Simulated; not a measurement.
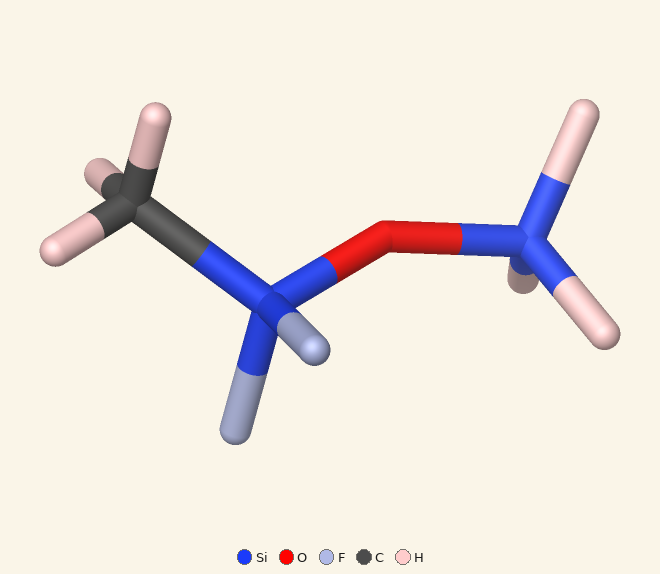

Every bond is drawn as one stick, whatever its order.

Computed geometry: PBE0-D4/def2-TZVP optimisation.

What is the molecular formula?

Answer. CH₆F₂OSi₂, 12 atoms: 1 carbon, 6 hydrogen, 2 fluorine, 1 oxygen and 2 silicon.

What is the point group of this geometry?

Answer. C1.

How many bonds of each kind are drawn?

Answer. 3 C–H, 3 Si–H, 2 O–Si, 2 F–Si, 1 C–Si. Sticks follow a distance rule.

The parts below concern this one geometry. Atoms keep their numbers from picture to picture.

### Geometry

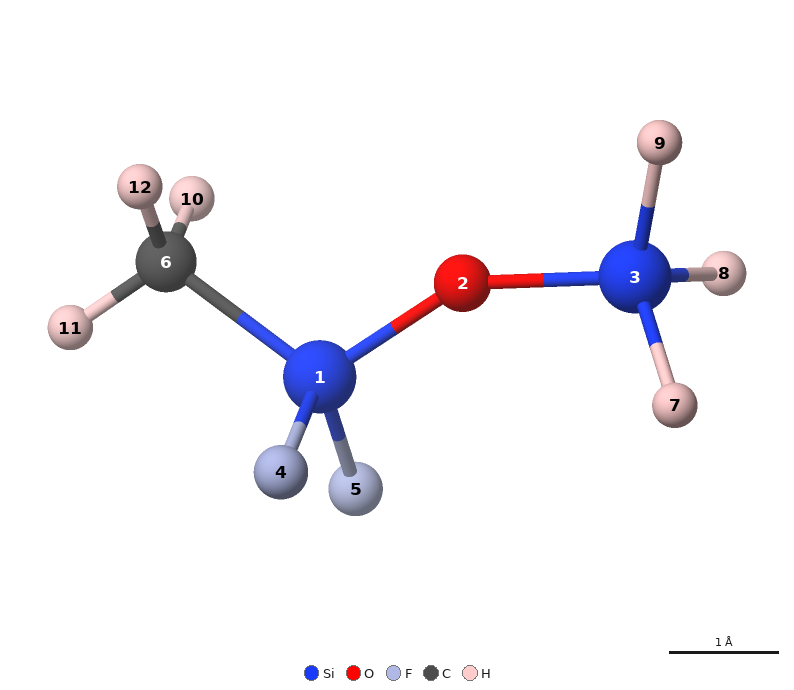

Atoms carry their numbers in the input.

What are the angles O2–Si1–F4, O2–Si1–F5, O2–Si1–C6, F4–Si1–F5, F4–Si1–C6, F5–Si1–C6, Si1–O2–Si3, O2–Si3–H7, O2–Si3–H8, O2–Si3–H9, Si1–C6–H10, Si1–C6–H11, Si1–C6–H12?

| angle | degrees |
| --- | --- |
| O2–Si1–F4 | 108.9 |
| O2–Si1–F5 | 108.9 |
| O2–Si1–C6 | 112.0 |
| F4–Si1–F5 | 105.6 |
| F4–Si1–C6 | 110.6 |
| F5–Si1–C6 | 110.6 |
| Si1–O2–Si3 | 149.6 |
| O2–Si3–H7 | 110.2 |
| O2–Si3–H8 | 109.2 |
| O2–Si3–H9 | 107.9 |
| Si1–C6–H10 | 110.5 |
| Si1–C6–H11 | 110.7 |
| Si1–C6–H12 | 110.5 |

### Electronic properties

Properties computed with RKS PBE0-D4/def2-TZVPP.

What is the HOMO–LUMO gap?

Answer. 9.31 eV.

What is the dispersion correction?

Answer. −22.3 kJ/mol.

Estimate the HOMO energy (Kohn–Sham orbital).

Answer. −9.28 eV.

### Charges

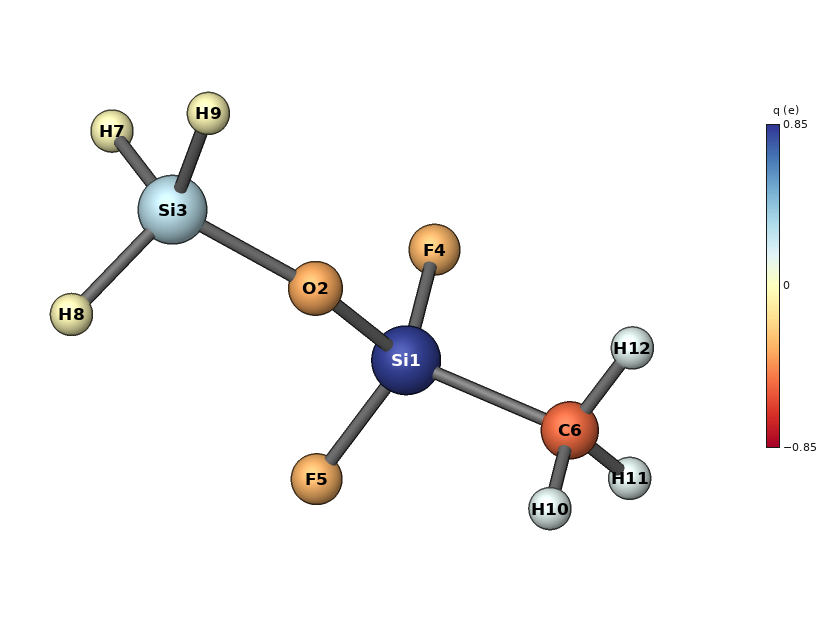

Atoms are coloured by their Mulliken charges. Level of theory: RKS PBE0-D4/def2-TZVP.

Which atom carries the highest charge (most positive or least negative)?

Answer. Si1 (0.81 e).

And the lowest?

Answer. C6 (−0.51 e).

Give the Mulliken charges atom by atom.

| atom | value (e) |
| --- | --- |
| Si1 | 0.81 |
| O2 | −0.34 |
| Si3 | 0.28 |
| F4 | −0.31 |
| F5 | −0.31 |
| C6 | −0.51 |
| H7 | −0.02 |
| H8 | −0.03 |
| H9 | −0.03 |
| H10 | 0.15 |
| H11 | 0.15 |
| H12 | 0.15 |

### Dipole moment

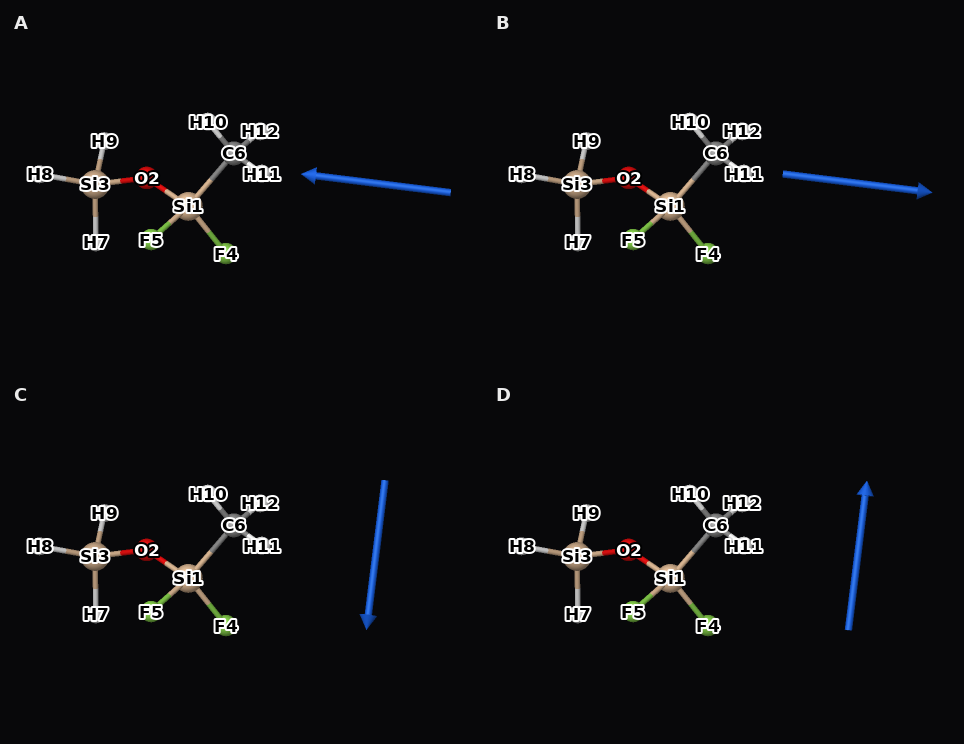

The same molecule four times, each with an arrow. Level of theory: RKS PBE0-D4/def2-TZVP.

Which arrow points along the dipole moment, from the negative to the positive end?

Answer. D. The dipole moment is 1.79 D; it points from the side of F4, F5, H7 to the side of H10, H12 (the outermost atoms at the two ends).

Mulliken values depend strongly on the basis set and can even reverse the polarity of a bond.

Wall times with 12 atoms in the input: PBE0-D4/def2-TZVPP, 3.6 s on 4 threads; PBE0-D4/def2-TZVP relaxation, 30 s on one NVIDIA H100 GPU, with 4 threads; PBE0-D4/def2-TZVP vibrational analysis, 53 s on one NVIDIA H100 GPU, with 4 threads. They ran on 4 threads of AMD EPYC 7R13, plus one NVIDIA H100 GPU for 2 of the runs. Launch command of the longest: `dft run in.yaml --threads 4 --pin off --events-out ev --progress --plain --max-ram 66560MiB --backend cuda --devices 0, --max-vram 37GiB`. Each time covers all that its run computed. The hosts and some GPUs were shared, and the program was a development build.
